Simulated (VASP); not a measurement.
# A slab model of KNbO3 (001), KO below and NbO2 above, 3 units, part 4 of 5

Wanted: how KNbO3 (001), KO below and NbO2 above, 3 units relaxes, and what it costs to take an electron out.

VASP 6.6.1; PBE; plane waves and PAW (K_pv, O, Nb_pv).

So far. Step 3 (Going on with the relaxation): The run ended after 30 ionic steps, 0.003 eV below its first step, once the forces on the free atoms met EDIFFG = -0.03. Step 4 (Potential and states of the slab): The vacuum level lies 5.65 eV above the highest filled level at the upper face; the two faces differ by 2.91 eV, the step that the slab's dipole of 0.260 e·Å makes.

**5. The slab in a field, field -0.1**

A field across the slab, with the atoms held, gives the electronic response: the dipole changes linearly with the field, and the energy has a linear term from the slab's own dipole and a quadratic one from its polarisability.

INCAR

```
SYSTEM = KNbO3
PREC = Normal
ENCUT = 400
EDIFF = 1E-06
NELM = 120
ISMEAR = -1
SIGMA = 0.03
LREAL = Auto
ALGO = Fast
GGA = PE
NBANDS = 69
LASPH = .TRUE.
LORBIT = 11
LWAVE = .FALSE.
LCHARG = .FALSE.
KPAR = 4
IDIPOL = 3
LDIPOL = .TRUE.
DIPOL = 0.5 0.5 0.507
EFIELD = -0.1
LVHAR = .TRUE.
```

POSCAR

```
KNbO3
1.0
    4.0200000000      0.0000000000      0.0000000000
    0.0000000000      4.0200000000      0.0000000000
    0.0000000000      0.0000000000     28.0500000000
K O Nb
3 9 3
Direct
    0.0000000000      0.0000000000      0.3077933779
    0.0000000000      0.0000000000      0.4591704643
    0.0000000000      0.0000000000      0.6120594734
    0.5000000000      0.5000000000      0.3137621758
    0.0000000000      0.5000000000      0.3869910783
    0.5000000000      0.0000000000      0.3869910783
    0.5000000000      0.5000000000      0.4656613163
    0.0000000000      0.5000000000      0.5395336743
    0.5000000000      0.0000000000      0.5395336743
    0.5000000000      0.5000000000      0.6169336496
    0.0000000000      0.5000000000      0.6924523959
    0.5000000000      0.0000000000      0.6924523959
    0.5000000000      0.5000000000      0.3796886016
    0.5000000000      0.5000000000      0.5318768215
    0.5000000000      0.5000000000      0.6825864537
```

KPOINTS

```
Automatic mesh
0
Gamma
8 8 1
0 0 0
```

Potentials, in the order of the species: K_pv, O and Nb_pv (PBE family, release 64).

On the command line:

```bash
$ mpirun -np 4 vasp_std
```

What it wrote:

```text
[... set-up lines as in an earlier step ...]
 entering main loop
       N       E                     dE             d eps       ncg     rms          rms(c)
DAV:   1     0.114911659299E+04    0.11491E+04   -0.44537E+04  2214   0.115E+03
DAV:   2     0.447094430591E+02   -0.11044E+04   -0.10673E+04  2810   0.485E+02
DAV:   3    -0.137080272554E+03   -0.18179E+03   -0.17983E+03  3188   0.170E+02
DAV:   4    -0.142776821216E+03   -0.56965E+01   -0.56748E+01  3260   0.381E+01
DAV:   5    -0.142865264412E+03   -0.88443E-01   -0.88345E-01  3300   0.564E+00    0.687E+01
RMM:   6    -0.115102049314E+03    0.27763E+02   -0.13132E+02  3165   0.396E+01    0.170E+01
RMM:   7    -0.114071905678E+03    0.10301E+01   -0.10416E+01  2952   0.145E+01    0.191E+01
RMM:   8    -0.113744125380E+03    0.32778E+00   -0.44498E+00  3055   0.840E+00    0.286E+00
RMM:   9    -0.113656605859E+03    0.87520E-01   -0.80111E-01  3285   0.327E+00    0.136E+00
RMM:  10    -0.113643383241E+03    0.13223E-01   -0.17421E-01  3227   0.170E+00    0.163E+00
RMM:  11    -0.113634067886E+03    0.93154E-02   -0.64859E-02  3172   0.108E+00    0.166E+00
RMM:  12    -0.113627305562E+03    0.67623E-02   -0.25443E-02  3294   0.604E-01    0.299E-01
RMM:  13    -0.113626144591E+03    0.11610E-02   -0.96445E-03  3280   0.306E-01    0.212E-01
RMM:  14    -0.113624899895E+03    0.12447E-02   -0.56344E-03  3215   0.218E-01    0.127E-01
RMM:  15    -0.113625435279E+03   -0.53538E-03   -0.20765E-03  3264   0.131E-01    0.112E-01
RMM:  16    -0.113626493603E+03   -0.10583E-02   -0.11433E-03  3143   0.905E-02    0.429E-02
RMM:  17    -0.113626916304E+03   -0.42270E-03   -0.54511E-04  3114   0.546E-02    0.308E-02
RMM:  18    -0.113627043193E+03   -0.12689E-03   -0.19819E-04  2965   0.340E-02    0.157E-02
RMM:  19    -0.113627487414E+03   -0.44422E-03   -0.13809E-04  2998   0.333E-02    0.104E-02
RMM:  20    -0.113627692849E+03   -0.20544E-03   -0.56391E-05  2522   0.171E-02    0.866E-03
RMM:  21    -0.113627850276E+03   -0.15743E-03   -0.40651E-05  2405   0.149E-02    0.606E-03
RMM:  22    -0.113627886612E+03   -0.36337E-04   -0.10903E-05  2189   0.133E-02    0.370E-03
RMM:  23    -0.113627935108E+03   -0.48496E-04   -0.56548E-06  1996   0.910E-03    0.254E-03
RMM:  24    -0.113627967759E+03   -0.32651E-04   -0.40547E-06  1907   0.823E-03    0.155E-03
RMM:  25    -0.113627973463E+03   -0.57040E-05   -0.12008E-06  1745   0.583E-03    0.104E-03
RMM:  26    -0.113627982294E+03   -0.88314E-05   -0.49733E-07  1673   0.387E-03    0.116E-03
RMM:  27    -0.113627986948E+03   -0.46544E-05   -0.34467E-07  1579   0.347E-03    0.795E-04
RMM:  28    -0.113627988734E+03   -0.17858E-05   -0.19153E-07  1563   0.294E-03    0.990E-04
RMM:  29    -0.113627989734E+03   -0.99933E-06   -0.12774E-07  1470   0.231E-03
   1 F= -.11362799E+03 E0= -.11362799E+03  d E =-.548905E-05
```

The job ended after 53 s (4 MPI ranks of Intel Xeon 6975P-C (Granite Rapids), shared host; peak memory 1.4 GiB).

OUTCAR, selected parts (step 5):

```text
   NELECT =     108.0000    total number of electrons

 dipolmoment           0.000000      0.000000      0.169723 electrons x Angstroem

 E-fermi :  -1.5511

 k-point     1 :       0.0000    0.0000    0.0000
  band No.  band energies     occupation
    ...
     50      -3.3578      2.00000
     51      -3.3578      2.00000
     52      -3.2538      2.00000
     53      -2.6566      2.00000
     54      -2.6566      2.00000
     55      -1.3094      0.00063
     56      -1.0627      0.00000
     57      -0.5140      0.00000
     58      -0.1279      0.00000
     59       0.0875      0.00000
    ...

  Total       -7.8291286     -7.8291286     -5.1681059      0.0000000      0.0000000      0.0000000
  in kB      -27.6719038    -27.6719038    -18.2665703      0.0000000      0.0000000      0.0000000
  external PRESSURE =     -24.5367926 kB  Pullay stress =       0.0000000 kB

 POSITION                                       TOTAL-FORCE (eV/Angst)
 -----------------------------------------------------------------------------------
      0.00000      0.00000      8.63360         0.000000      0.000000      0.032685
      0.00000      0.00000     12.87973         0.000000      0.000000      0.028579
      0.00000      0.00000     17.16827        -0.000000      0.000000      0.045579
      2.01000      2.01000      8.80103         0.000000      0.000000     -0.109122
      0.00000      2.01000     10.85510         0.000000     -0.000000     -0.024430
      2.01000      0.00000     10.85510         0.000000      0.000000     -0.024430
      2.01000      2.01000     13.06180         0.000000      0.000000     -0.113073
      0.00000      2.01000     15.13392         0.000000      0.000000     -0.028773
      2.01000      0.00000     15.13392         0.000000      0.000000     -0.028773
      2.01000      2.01000     17.30499         0.000000      0.000000     -0.081307
      0.00000      2.01000     19.42329         0.000000      0.000000     -0.020600
      2.01000      0.00000     19.42329        -0.000000     -0.000000     -0.020600
      2.01000      2.01000     10.65027         0.000000      0.000000      0.117977
      2.01000      2.01000     14.91914         0.000000      0.000000      0.128451
      2.01000      2.01000     19.14655         0.000000      0.000000      0.097837
 -----------------------------------------------------------------------------------
    total drift:                                0.000000      0.000000      0.015276

  FREE ENERGIE OF THE ION-ELECTRON SYSTEM (eV)
  ---------------------------------------------------
  free  energy   TOTEN  =      -113.6279897336 eV

  energy  without entropy=     -113.6279842445  energy(sigma->0) =     -113.62798699

 vacuum level on the upper side and lower side of the slab         4.602        -0.023

[... 8 parts as in an earlier step ...]

[... 9 further parts left out ...]
```

This step gave:

- free energy (TOTEN): -113.6280 eV
- Fermi energy: -1.551 eV
- dipole moment: 0, 0, 0.1697 e·Å
- gap on the k-mesh: 0.4857 eV
- least direct gap on the k-mesh: 1.347 eV

The planar average of the electrostatic potential oscillates, so the rows of the table below give means over windows of 2 Å about each position, cut where the curve ends. Its maxima inside the range that stand out by 2 % of the span (Å: eV): 8.1: 2.29, 9.4: 1.10, 12.3: 3.04, 13.7: 1.63, 16.6: 3.20, 17.9: 1.85, 27.7: 6.15. Its minima: 0.5: 1.53, 8.8: -0.897, 10.8: -9.79, 13.1: -0.171, 15.1: -9.42, 17.3: 0.0405, 19.3: -8.53.

Zero at the Fermi level. Planar average of the electrostatic potential against height; means over each step:

```
height (Å)  planar average of the electrostatic potential (eV)
         0                                                2.16
         2                                                1.68
         4                                                1.88
         6                                                2.06
         8                                                1.26
        10                                               -3.14
        12                                              0.0674
        14                                               -1.44
        16                                               -1.08
        18                                             -0.0699
        20                                              -0.979
        22                                                5.55
        24                                                5.78
        26                                                5.98
```

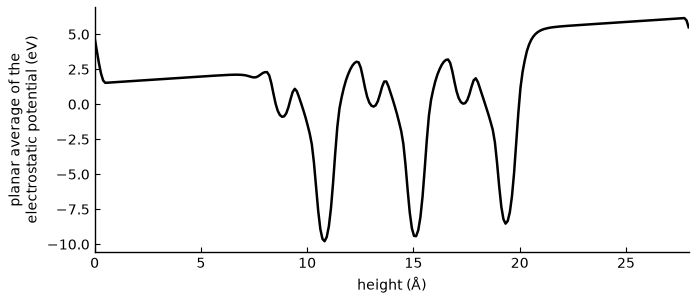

Planar average of the electrostatic potential, plotted against height.

Force by atom:

```
atom  x (eV/Å)  y (eV/Å)  z (eV/Å)   size
  K1     0.000     0.000     0.033  0.033
  K2     0.000     0.000     0.029  0.029
  K3     0.000     0.000     0.046  0.046
  O4     0.000     0.000    -0.109  0.109
  O5     0.000     0.000    -0.024  0.024
  O6     0.000     0.000    -0.024  0.024
  O7     0.000     0.000    -0.113  0.113
  O8     0.000     0.000    -0.029  0.029
  O9     0.000     0.000    -0.029  0.029
 O10     0.000     0.000    -0.081  0.081
 O11     0.000     0.000    -0.021  0.021
 O12     0.000     0.000    -0.021  0.021
Nb13     0.000     0.000     0.118  0.118
Nb14     0.000     0.000     0.128  0.128
Nb15     0.000     0.000     0.098  0.098
```

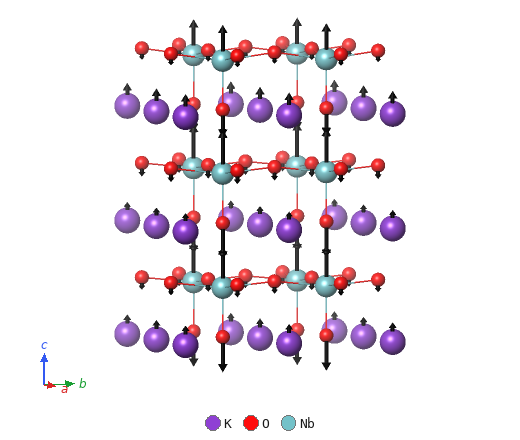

Force as arrows, the longest 0.128 eV/Å. 2×2×1 cells are drawn. Some periodic images of atoms are drawn too.

Energy at zero smearing: -113.62799 eV.

**6. The slab in a field, field 0.1**

Edit INCAR of step 5 so:

```diff
@@ -19,3 +19,3 @@
 DIPOL = 0.5 0.5 0.507
-EFIELD = -0.1
+EFIELD = 0.1
 LVHAR = .TRUE.
```

POSCAR is that of step 5.

KPOINTS is that of step 5.

On the command line:

```bash
$ mpirun -np 4 vasp_std
```

What it wrote:

```text
[... set-up lines as in an earlier step ...]
 entering main loop
       N       E                     dE             d eps       ncg     rms          rms(c)
DAV:   1     0.115332945624E+04    0.11533E+04   -0.44532E+04  2214   0.115E+03
DAV:   2     0.433942742923E+02   -0.11099E+04   -0.10737E+04  2784   0.486E+02
DAV:   3    -0.137184809197E+03   -0.18058E+03   -0.17869E+03  3188   0.169E+02
DAV:   4    -0.142508161951E+03   -0.53234E+01   -0.53017E+01  3300   0.364E+01
DAV:   5    -0.142584031872E+03   -0.75870E-01   -0.75789E-01  3348   0.513E+00    0.686E+01
RMM:   6    -0.115506013084E+03    0.27078E+02   -0.12820E+02  3170   0.393E+01    0.175E+01
RMM:   7    -0.114481491616E+03    0.10245E+01   -0.11305E+01  2918   0.154E+01    0.206E+01
RMM:   8    -0.113717576102E+03    0.76392E+00   -0.38610E+00  3026   0.828E+00    0.333E+00
RMM:   9    -0.113720178132E+03   -0.26020E-02   -0.93729E-01  3242   0.315E+00    0.109E+00
RMM:  10    -0.113698852204E+03    0.21326E-01   -0.12003E-01  3273   0.150E+00    0.962E-01
RMM:  11    -0.113681535679E+03    0.17317E-01   -0.67028E-02  3162   0.105E+00    0.557E-01
RMM:  12    -0.113679710993E+03    0.18247E-02   -0.23945E-02  3365   0.555E-01    0.185E-01
RMM:  13    -0.113677999061E+03    0.17119E-02   -0.78903E-03  3357   0.267E-01    0.144E-01
RMM:  14    -0.113677190350E+03    0.80871E-03   -0.44825E-03  3192   0.174E-01    0.129E-01
RMM:  15    -0.113677712490E+03   -0.52214E-03   -0.14914E-03  3206   0.106E-01    0.542E-02
RMM:  16    -0.113678358565E+03   -0.64607E-03   -0.14514E-03  3071   0.993E-02    0.551E-02
RMM:  17    -0.113678670937E+03   -0.31237E-03   -0.51245E-04  3151   0.605E-02    0.194E-02
RMM:  18    -0.113679192672E+03   -0.52173E-03   -0.27001E-04  3091   0.416E-02    0.211E-02
RMM:  19    -0.113679353993E+03   -0.16132E-03   -0.73965E-05  2950   0.268E-02    0.132E-02
RMM:  20    -0.113679652111E+03   -0.29812E-03   -0.58560E-05  2513   0.187E-02    0.136E-02
RMM:  21    -0.113679815850E+03   -0.16374E-03   -0.38367E-05  2374   0.146E-02    0.130E-02
RMM:  22    -0.113679877055E+03   -0.61205E-04   -0.14002E-05  2205   0.139E-02    0.403E-03
RMM:  23    -0.113679932639E+03   -0.55584E-04   -0.80297E-06  2102   0.126E-02    0.244E-03
RMM:  24    -0.113679962972E+03   -0.30334E-04   -0.54613E-06  1976   0.791E-03    0.290E-03
RMM:  25    -0.113679964542E+03   -0.15699E-05   -0.11829E-06  1731   0.806E-03    0.180E-03
RMM:  26    -0.113679973541E+03   -0.89989E-05   -0.47643E-07  1634   0.273E-03    0.175E-03
RMM:  27    -0.113679981985E+03   -0.84438E-05   -0.30663E-07  1580   0.322E-03    0.539E-04
RMM:  28    -0.113679984772E+03   -0.27870E-05   -0.22654E-07  1530   0.276E-03    0.609E-04
RMM:  29    -0.113679987025E+03   -0.22528E-05   -0.16584E-07  1515   0.257E-03    0.584E-04
RMM:  30    -0.113679987861E+03   -0.83552E-06   -0.12409E-07  1427   0.210E-03
   1 F= -.11367999E+03 E0= -.11367999E+03  d E =-.138701E-07
```

Wall time 56 s (4 MPI ranks); peak memory 1.4 GiB; 3.7 min of CPU time.

From OUTCAR (step 6):

```text
   NELECT =     108.0000    total number of electrons

 dipolmoment           0.000000      0.000000      0.350369 electrons x Angstroem

 E-fermi :  -1.5860

 k-point     1 :       0.0000    0.0000    0.0000
  band No.  band energies     occupation
    ...
     50      -3.4848      2.00000
     51      -3.3922      2.00000
     52      -3.3922      2.00000
     53      -2.8851      2.00000
     54      -2.8851      2.00000
     55      -1.1448      0.00000
     56      -1.0831      0.00000
     57      -0.7298      0.00000
     58       0.1386      0.00000
     59       0.1386      0.00000
    ...

  Total       -7.6201714     -7.6201714     -5.3976152      0.0000000      0.0000000     -0.0000000
  in kB      -26.9333485    -26.9333485    -19.0777664      0.0000000      0.0000000     -0.0000000
  external PRESSURE =     -24.3148212 kB  Pullay stress =       0.0000000 kB

 POSITION                                       TOTAL-FORCE (eV/Angst)
 -----------------------------------------------------------------------------------
      0.00000      0.00000      8.63360         0.000000      0.000000     -0.044550
      0.00000      0.00000     12.87973         0.000000     -0.000000     -0.026908
      0.00000      0.00000     17.16827         0.000000     -0.000000     -0.011179
      2.01000      2.01000      8.80103         0.000000     -0.000000      0.064941
      0.00000      2.01000     10.85510         0.000000      0.000000      0.033833
      2.01000      0.00000     10.85510         0.000000      0.000000      0.033833
      2.01000      2.01000     13.06180         0.000000     -0.000000      0.088469
      0.00000      2.01000     15.13392        -0.000000      0.000000      0.029624
      2.01000      0.00000     15.13392         0.000000     -0.000000      0.029624
      2.01000      2.01000     17.30499         0.000000     -0.000000      0.106435
      0.00000      2.01000     19.42329         0.000000     -0.000000      0.039567
      2.01000      0.00000     19.42329         0.000000     -0.000000      0.039567
      2.01000      2.01000     10.65027         0.000000     -0.000000     -0.140448
      2.01000      2.01000     14.91914        -0.000000     -0.000000     -0.135059
      2.01000      2.01000     19.14655         0.000000     -0.000000     -0.107746
 -----------------------------------------------------------------------------------
    total drift:                                0.000000      0.000000      0.015765

  FREE ENERGIE OF THE ION-ELECTRON SYSTEM (eV)
  ---------------------------------------------------
  free  energy   TOTEN  =      -113.6799878605 eV

  energy  without entropy=     -113.6799878467  energy(sigma->0) =     -113.67998785

 vacuum level on the upper side and lower side of the slab         2.889         1.691

[... 8 parts as in an earlier step ...]

[... 9 further parts left out ...]
```

Numbers from this step:

- electronic cycles: 30
- free energy (TOTEN): -113.6800 eV
- Fermi energy: -1.586 eV
- dipole moment: 0, 0, 0.3504 e·Å
- gap on the k-mesh: 0.8809 eV
- least direct gap on the k-mesh: 1.740 eV

The planar average of the electrostatic potential oscillates, so the rows of the table below give means over windows of 2 Å about each position, cut where the curve ends. Its maxima inside the range that stand out by 2 % of the span (Å: eV): 8.0: 2.60, 9.4: 1.34, 12.3: 3.14, 13.7: 1.67, 16.6: 3.10, 17.9: 1.71, 21.6: 5.06. Its minima: 7.5: 2.29, 8.8: -0.638, 10.8: -9.59, 13.1: -0.105, 15.1: -9.42, 17.3: -0.0852, 19.3: -8.72.

Zero at the Fermi level. Table of planar average of the electrostatic potential by height; means over each step:

```
height (Å)  planar average of the electrostatic potential (eV)
         0                                                3.43
         2                                                3.13
         4                                                2.93
         6                                                2.71
         8                                                1.59
        10                                               -2.92
        12                                               0.198
        14                                               -1.40
        16                                               -1.13
        18                                              -0.219
        20                                               -1.21
        22                                                5.01
        24                                                4.85
        26                                                4.65
```

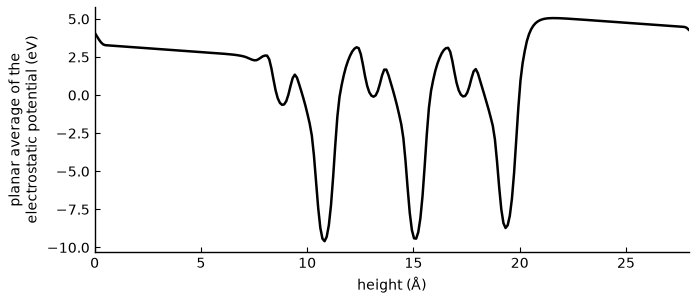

Planar average of the electrostatic potential against height.

Force by atom:

```
atom  x (eV/Å)  y (eV/Å)  z (eV/Å)   size
  K1     0.000     0.000    -0.045  0.045
  K2     0.000     0.000    -0.027  0.027
  K3     0.000     0.000    -0.011  0.011
  O4     0.000     0.000     0.065  0.065
  O5     0.000     0.000     0.034  0.034
  O6     0.000     0.000     0.034  0.034
  O7     0.000     0.000     0.088  0.088
  O8     0.000     0.000     0.030  0.030
  O9     0.000     0.000     0.030  0.030
 O10     0.000     0.000     0.106  0.106
 O11     0.000     0.000     0.040  0.040
 O12     0.000     0.000     0.040  0.040
Nb13     0.000     0.000    -0.140  0.140
Nb14     0.000     0.000    -0.135  0.135
Nb15     0.000     0.000    -0.108  0.108
```

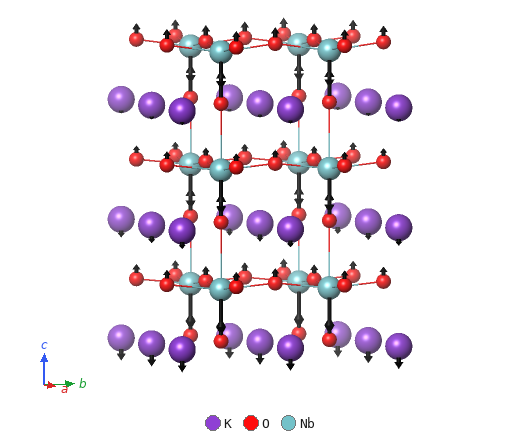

Force as arrows, the longest 0.140 eV/Å. 2×2×1 cells are drawn. Some periodic images of atoms are drawn too.

Energy at zero smearing: -113.67999 eV.

**7. Putting the energies together**

This step: slab, PBE; plane waves and PAW (VASP 6.6.1).

This step runs nothing: it gathers the runs above.

Numbers from this step:

```
polarisability per area of the slab or monolayer : 0.8048 Å
ionisation potential at the upper face           : 5.655 eV
```

VASP counts both for electrons: a positive EFIELD is a field along -c, and a positive dipole, in electrons times A, points along -c. Field, by row:

```
EFIELD (eV/Å)  dipole along z (e Å)  energy change (eV)
         -0.1                0.1697             0.02149
            0                0.2601                   0
          0.1                0.3504            -0.03052
```

The polarisability is the slope of the dipole against the field, as a volume for each unit of area.

(Continued in part 5 of 5.)

[Lines on the potential files, build, host, timing and source positions are cut from VASP's logs without a mark.]

[Logs are printed without paths, hosts, clocks, repeated set-up lines and the standing remarks that a program may print on its own settings, such as how far it seeks lower states.]

[Hosts, paths, dates, database ids (printed as entryN), source tags and the programs' standing remarks are cut or masked in the printed files.]

[Runs that stopped without an error message from VASP are left out.]

[In band tables of VASP the shares of atoms and orbitals are scaled to a sum of 1 inside the atoms' spheres.]
